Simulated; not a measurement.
# Electron bands of SnSeS

Two layers of SnSeS; a = 3.707 Å in the plane. The bands below were calculated with the LDA functional (a plane-wave cutoff of 420 eV and 6 × 6 × 1 k-points). Dots are the computed points. Zero is the top of the valence band.

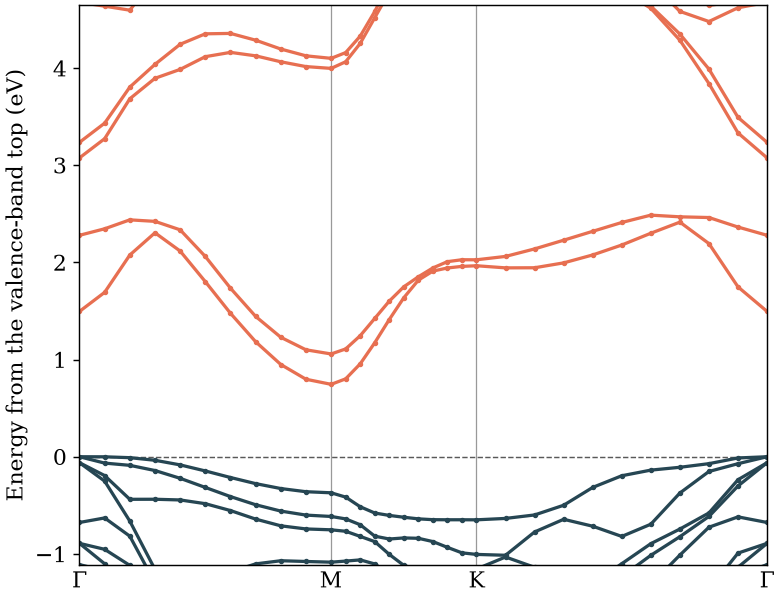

Along this path the valence-band top lies at Γ and the conduction-band bottom at M. That makes an indirect gap of 0.75 eV. Vertical transitions start at 1.12 eV, at M. Spin–orbit coupling is left out.

```
point  highest filled (eV)  lowest empty (eV)  difference (eV)
    Γ                 0.00               1.50             1.50
    M                −0.37               0.75             1.12
    K                −0.65               1.97             2.62
```

Run time: 16 s on 4 threads of Arm Neoverse V1, shared host (SCF and bands, LDA, SnSeS, 6 atoms, k-mesh 6×6×1, cutoff 420 eV).
